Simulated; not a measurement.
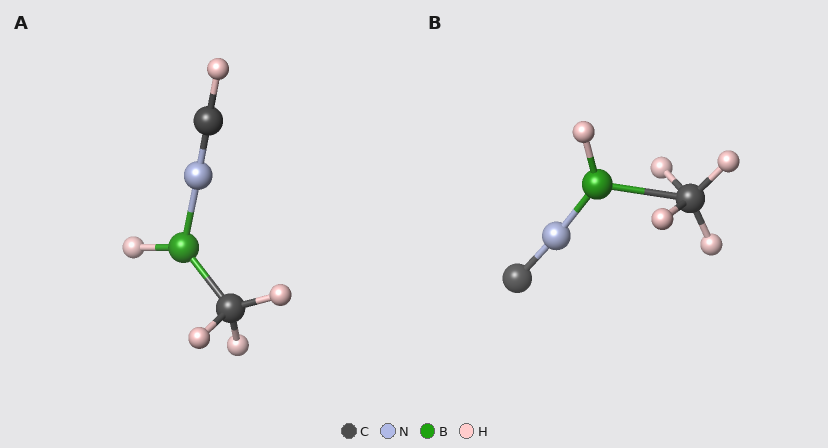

2 stationary structures of one formula. State: charge +1, singlet. Geometries: PBE0-D4/def2-TZVP. Electronic energies: ωB97M-V/def2-TZVPP, without zero-point energy. No frequency run is at hand to confirm each as a minimum. Each is one conformer, not always the lowest.

Which structure is the most stable?

Answer. A is lowest; B lies 191.8 kJ/mol above it.

Time and hardware: of two timed runs behind this (wB97M-V/def2-TZVPP), the shorter took 7.5 s of wall time and the longer 10 s, on 2 threads of Intel Xeon Platinum 8175M. Shared hosts; development build.
